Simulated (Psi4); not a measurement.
**Run report: BHO₂, excited-state calculation (part 1 of 3)**

BHO₂, computed with EOM-CCSD/cc-pVDZ, RHF (Psi4 1.11).

The atoms were displaced at random from an optimised geometry.

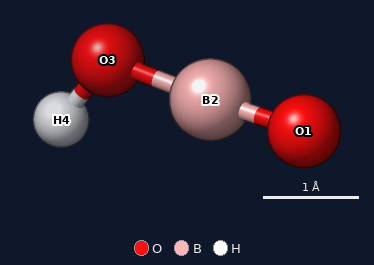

Figure 1. The structure as given in the input (ball-and-stick view, seen at a tilt; atoms are numbered from 1 in the order of the input).

**Input (input.in)**
```
memory 1600 MB

molecule {
  0 1
  O     -2.90510432     1.05131133     0.80188827
  B     -0.79904802     0.30578036     0.45737797
  O      1.54773672    -0.58818293     0.15233082
  H      2.16753287    -0.69235030    -1.45617193
  units au
  symmetry c1
  no_reorient
  no_com
}

set globals {
  scf_type        df
  roots_per_irrep [3]
}

properties("eom-ccsd/cc-pVDZ", properties=['oscillator_strength'])
```

Launched with:
```bash
psi4 input.in input.out -n 1
```

**What the program printed**
```
Psi4 1.11 release

   => Loading Basis Set <=

    Name: CC-PVDZ
    Role: ORBITAL
    Keyword: BASIS

         ---------------------------------------------------------
                                   SCF
                              RHF Reference
                        1 Threads,   1525 MiB Core
         ---------------------------------------------------------

  ==> Geometry <==

    Molecular point group: c1
    Full point group: C1

    Geometry (in Bohr), charge = 0, multiplicity = 1:

       Center              X                  Y                   Z               Mass
    ------------   -----------------  -----------------  -----------------  -----------------
         O           -2.905104320000     1.051311330000     0.801888270000    15.994914619570
         B           -0.799048020000     0.305780360000     0.457377970000    11.009305360000
         O            1.547736720000    -0.588182930000     0.152330820000    15.994914619570
         H            2.167532870000    -0.692350300000    -1.456171930000     1.007825032230

  Running in c1 symmetry.

  Rotational constants: A =     10.12525  B =      0.27494  C =      0.26769 [cm^-1]
  Rotational constants: A = 303547.47034  B =   8242.48378  C =   8025.26822 [MHz]
  Nuclear repulsion =   54.239925780567383

  Charge       = 0
  Multiplicity = 1
  Electrons    = 22
  Nalpha       = 11
  Nbeta        = 11

  ==> Algorithm <==

  SCF Algorithm Type is DF.
  DIIS enabled.
  MOM disabled.
  Fractional occupation disabled.
  Guess Type is SAD.
  Energy threshold   = 1.00e-10
  Density threshold  = 1.00e-10
  Integral threshold = 1.00e-12

  ==> Primary Basis <==

  Basis Set: CC-PVDZ
    Blend: CC-PVDZ
    Number of shells: 21
    Number of basis functions: 47
    Number of Cartesian functions: 50
    Spherical Harmonics?: true
    Max angular momentum: 2

   => Loading Basis Set <=

    Name: (CC-PVDZ AUX)
    Role: JKFIT
    Keyword: DF_BASIS_SCF

  ==> Integral Setup <==

  DFHelper Memory: AOs need 0.005 GiB; user supplied 1.118 GiB.
  SCF_SUBTYPE=INCORE selected. In-core MEM_DF algorithm will be used.
  Using in-core AOs.

  ==> MemDFJK: Density-Fitted J/K Matrices <==

    J tasked:                   Yes
    K tasked:                   Yes
    wK tasked:                   No
    Memory [MiB]:              1144
    Algorithm:                 Core
    Schwarz Cutoff:           1E-12
    Mask sparsity (%):       0.0000
    Fitting Condition:        1E-10

   => Auxiliary Basis Set <=

  Basis Set: (CC-PVDZ AUX)
    Blend: CC-PVDZ-JKFIT
    Number of shells: 81
    Number of basis functions: 233
    Number of Cartesian functions: 268
    Spherical Harmonics?: true
    Max angular momentum: 3

  Minimum eigenvalue in the overlap matrix is 1.4672763842E-02.
  Reciprocal condition number of the overlap matrix is 3.7461823205E-03.
    Using symmetric orthogonalization.

  ==> Pre-Iterations <==

  SCF Guess: Superposition of Atomic Densities via on-the-fly atomic UHF (no occupation information).

   -------------------------
    Irrep   Nso     Nmo
   -------------------------
     A         47      47
   -------------------------
    Total      47      47
   -------------------------

  ==> Iterations <==

                           Total Energy        Delta E     RMS |[F,P]|

   @DF-RHF iter SAD:  -173.99468173728894   -1.73995e+02   0.00000e+00
   @DF-RHF iter   1:  -174.94504313655347   -9.50361e-01   1.29112e-02 DIIS/ADIIS
   @DF-RHF iter   2:  -175.01574199145392   -7.06989e-02   9.78419e-03 DIIS/ADIIS
   @DF-RHF iter   3:  -175.09113820681696   -7.53962e-02   9.14694e-04 DIIS/ADIIS
   @DF-RHF iter   4:  -175.09198089138235   -8.42685e-04   3.73875e-04 DIIS/ADIIS
   @DF-RHF iter   5:  -175.09213463020299   -1.53739e-04   6.88498e-05 DIIS
   @DF-RHF iter   6:  -175.09214497388263   -1.03437e-05   2.09159e-05 DIIS
   @DF-RHF iter   7:  -175.09214633269772   -1.35882e-06   5.53418e-06 DIIS
   @DF-RHF iter   8:  -175.09214644989052   -1.17193e-07   1.80914e-06 DIIS
   @DF-RHF iter   9:  -175.09214646539397   -1.55034e-08   5.72066e-07 DIIS
   @DF-RHF iter  10:  -175.09214646698715   -1.59318e-09   1.43434e-07 DIIS
   @DF-RHF iter  11:  -175.09214646707602   -8.88747e-11   2.90392e-08 DIIS
   @DF-RHF iter  12:  -175.09214646707937   -3.35376e-12   6.47874e-09 DIIS
   @DF-RHF iter  13:  -175.09214646707991   -5.40012e-13   1.53894e-09 DIIS
   @DF-RHF iter  14:  -175.09214646708000   -8.52651e-14   4.38725e-10 DIIS
   @DF-RHF iter  15:  -175.09214646708003   -2.84217e-14   1.28544e-10 DIIS
   @DF-RHF iter  16:  -175.09214646708003    0.00000e+00   2.98285e-11 DIIS
  Energy and wave function converged.

  ==> Post-Iterations <==

    Orbital Energies [Eh]
    ---------------------

    Doubly Occupied:

       1A    -20.631144     2A    -20.539769     3A     -7.678893
       4A     -1.439435     5A     -1.317643     6A     -0.824407
       7A     -0.651767     8A     -0.614002     9A     -0.610588
      10A     -0.496562    11A     -0.489522

    Virtual:

      12A      0.139377    13A      0.207575    14A      0.221528
      15A      0.235643    16A      0.370382    17A      0.466966
      18A      0.469668    19A      0.600109    20A      0.807088
      21A      0.858607    22A      0.875114    23A      1.029364
      24A      1.102868    25A      1.148044    26A      1.176077
      27A      1.239538    28A      1.266497    29A      1.380785
      30A      1.395799    31A      1.460697    32A      1.609072
      33A      1.767775    34A      1.888521    35A      2.079659
      36A      2.410070    37A      2.522094    38A      3.022756
      39A      3.035510    40A      3.064017    41A      3.185122
      42A      3.269217    43A      3.520362    44A      3.624363
      45A      3.631802    46A      3.881850    47A      4.038372

    Final Occupation by Irrep:
              A
    DOCC [    11 ]
    NA   [    11 ]
    NB   [    11 ]

  @DF-RHF Final Energy:  -175.09214646708003

   => Energetics <=

    Nuclear Repulsion Energy =             54.2399257805673827
    One-Electron Energy =                -348.0766827672749173
    Two-Electron Energy =                 118.7446105196275141
    Total Energy =                       -175.0921464670800276

Computation Completed

Properties will be evaluated at   0.000000,   0.000000,   0.000000 [a0]

Properties computed using the SCF density matrix

 Multipole Moments:

 ------------------------------------------------------------------------------------
     Multipole            Electronic (a.u.)      Nuclear  (a.u.)        Total (a.u.)
 ------------------------------------------------------------------------------------

 L = 1.  Multiply by 2.5417464519 to convert [e a0] to [Debye]
 Dipole X            :         13.9103782          -12.6866480            1.2237302
 Dipole Y            :         -4.9181322            4.5415787           -0.3765535
 Dipole Z            :         -9.2742748            8.4644706           -0.8098042
 Magnitude           :                                                    1.5149557

 ------------------------------------------------------------------------------------

	total time  =          1 seconds =       0.02 minutes
 MINTS: Wrapper to libmints.

   Calculation information:
      Number of threads:                 1
      Number of atoms:                   4
      Number of AO shells:              21
      Number of SO shells:              21
      Number of primitives:             71
      Number of atomic orbitals:        50
      Number of basis functions:        47

      Number of irreps:                  1
      Integral cutoff                 1.00e-12
      Number of functions per irrep: [  47 ]

 OEINTS: Overlap, kinetic, potential, dipole, and quadrupole integrals
         stored in file 35.

      Computing two-electron integrals...done
      Computed 620911 non-zero two-electron integrals.
        Stored in file 33.

	Wfn Parameters:
	--------------------
	Wavefunction         = EOM_CCSD
	Number of irreps     = 1
	Number of MOs        = 47
	Number of active MOs = 47
	AO-Basis             = NONE
	Semicanonical        = false
	Reference            = RHF
	Print Level          = 1

	IRREP	# MOs	# FZDC	# DOCC	# SOCC	# VIRT	# FZVR
	-----	-----	------	------	------	------	------
	 A	   47	    0	    11	    0	    36	    0
	Transforming integrals...
	IWL integrals will be deleted.
	(OO|OO)...
	Presorting SO-basis two-electron integrals.
	Sorting File: SO Ints (nn|nn) nbuckets = 1
	Constructing frozen core operators
	Starting first half-transformation.
	Sorting half-transformed integrals.
	First half integral transformation complete.
	Starting second half-transformation.
	Two-electron integral transformation complete.
	(OO|OV)...
	Starting second half-transformation.
	Two-electron integral transformation complete.
	(OO|VV)...
	Starting second half-transformation.
	Two-electron integral transformation complete.
	(OV|OO)...
	Starting first half-transformation.
	Sorting half-transformed integrals.
	First half integral transformation complete.
	Starting second half-transformation.
	Two-electron integral transformation complete.
	(OV|OV)...
	Starting second half-transformation.
	Two-electron integral transformation complete.
	(OV|VV)...
	Starting second half-transformation.
	Two-electron integral transformation complete.
	(VV|OO)...
	Starting first half-transformation.
	Sorting half-transformed integrals.
	First half integral transformation complete.
	Starting second half-transformation.
	Two-electron integral transformation complete.
	(VV|OV)...
	Starting second half-transformation.
	Two-electron integral transformation complete.
	(VV|VV)...
	Starting second half-transformation.
	Two-electron integral transformation complete.
	Frozen core energy     =      0.00000000000000

	Size of irrep 0 of <ab|cd> integrals:      1.680 (MW) /     13.437 (MB)
	Total:                                     1.680 (MW) /     13.437 (MB)

	Size of irrep 0 of <ia|bc> integrals:      0.513 (MW) /      4.106 (MB)
	Total:                                     0.513 (MW) /      4.106 (MB)

	Size of irrep 0 of tijab amplitudes:       0.157 (MW) /      1.255 (MB)
	Total:                                     0.157 (MW) /      1.255 (MB)

	Nuclear Rep. energy          =     54.23992578056738
	SCF energy                   =   -175.09214646708003
	One-electron energy          =   -348.07668276449283
	Two-electron energy          =    118.74441862693457
	Reference energy             =   -175.09233835699087

	total time  =          1 seconds =       0.02 minutes
            **************************
            *                        *
            *        CCENERGY        *
            *                        *
            **************************

    Nuclear Rep. energy (wfn)     =   54.239925780567383
    SCF energy          (wfn)     = -175.092146467080028
    Reference energy    (file100) = -175.092338356990865

    Input parameters:
    -----------------
    Wave function   =     EOM_CCSD
    Reference wfn   =     RHF
    Brueckner       =     No
    Memory (Mbytes) =     1600.0
    Maxiter         =     50
    R_Convergence   =     1.0e-07
    E_Convergence   =     1.0e-08
    Restart         =     Yes
    DIIS            =     Yes
    AO Basis        =     NONE
    ABCD            =     NEW
    Cache Level     =     2
    Cache Type      =     LOW
    Print Level     =     1
    Num. of threads =     1
    # Amps to Print =     10
    Print MP2 Amps? =     No
    Analyze T2 Amps =     No
    Print Pair Ener =     No
    Local CC        =     No
    SCS-MP2         =     False
    SCSN-MP2        =     False
    SCS-CCSD        =     False

MP2 correlation energy -0.4493481355030659
                Solving CC Amplitude Equations
                ------------------------------
  Iter             Energy              RMS        T1Diag      D1Diag    New D1Diag    D2Diag
  ----     ---------------------    ---------   ----------  ----------  ----------   --------
     0        -0.449348135503066    0.000e+00    0.000000    0.000000    0.000000    0.132754
     1        -0.440931746436040    6.851e-02    0.012031    0.036376    0.036376    0.128027
     2        -0.451717508424420    2.575e-02    0.011593    0.034879    0.034879    0.136958
     3        -0.455464797570703    1.108e-02    0.014063    0.042403    0.042403    0.141384
     4        -0.455245212457046    2.047e-03    0.014336    0.043262    0.043262    0.142093
     5        -0.455229078297037    7.385e-04    0.014417    0.043483    0.043483    0.142355
     6        -0.455246742100502    2.170e-04    0.014440    0.043549    0.043549    0.142441
     7        -0.455243221495376    6.875e-05    0.014440    0.043538    0.043538    0.142449
     8        -0.455242261045215    2.443e-05    0.014440    0.043533    0.043533    0.142452
     9        -0.455243005199290    1.028e-05    0.014440    0.043533    0.043533    0.142454
    10        -0.455242445057203    4.005e-06    0.014440    0.043532    0.043532    0.142454
    11        -0.455242532501131    1.076e-06    0.014440    0.043532    0.043532    0.142454
    12        -0.455242478436744    3.869e-07    0.014440    0.043532    0.043532    0.142454
    13        -0.455242477980304    1.238e-07    0.014440    0.043532    0.043532    0.142454
    14        -0.455242477528593    3.778e-08    0.014440    0.043532    0.043532    0.142454

    Iterations converged.

    Largest TIA Amplitudes:
              9   1         0.0302637070
              7   2         0.0301614707
              6   1         0.0212793277
             10   2         0.0205901367
              9   6        -0.0159924166
             10   5        -0.0145432978
              7   5        -0.0140490016
              8   7         0.0091620625
              8   0        -0.0090044208
              8   4         0.0087829034

    Largest TIjAb Amplitudes:
      9   9   1   1        -0.0571818754
     10  10   2   2        -0.0467810843
      9  10   1   2        -0.0358734558
     10   9   2   1        -0.0358734558
      7   7  15  15        -0.0237823848
     10  10  18  18        -0.0228180556
      7   7   2   2        -0.0222278561
     10  10   2  18        -0.0218989088
     10  10  18   2        -0.0218989088
      5   5   8   8        -0.0213808325

    SCF energy       (wfn)                    = -175.092146467080028
    Reference energy (file100)                = -175.092338356990865

    Opposite-spin MP2 correlation energy      =   -0.326831993817854
    Same-spin MP2 correlation energy          =   -0.122516141685212
    Singles MP2 correlation energy            =   -0.000000000000000
    MP2 correlation energy                    =   -0.449348135503066
      * MP2 total energy                      = -175.541686492493938

    Opposite-spin CCSD correlation energy     =   -0.348967341841665
    Same-spin CCSD correlation energy         =   -0.106275135686928
    Singles CCSD correlation energy           =    0.000000000000000
    CCSD correlation energy                   =   -0.455242477528593
      * CCSD total energy                     = -175.547580834519465

			**************************
			*                        *
			*         CCHBAR         *
			*                        *
			**************************

	**********************************************************
	*  CCEOM: An Equation of Motion Coupled Cluster Program  *
	**********************************************************

	Nuclear Rep. energy (wfn)     =   54.239925780567383
	SCF energy          (wfn)     = -175.092146467080028
	Reference energy    (file100) = -175.092338356990865
	CCSD energy         (file100) =   -0.455242477528593
```

The Psi4 run behind this (4 atoms in its input) took 17 s of wall time on one thread of AMD EPYC 7R43 (Zen 3). The host was shared with other jobs, which can slow a run.
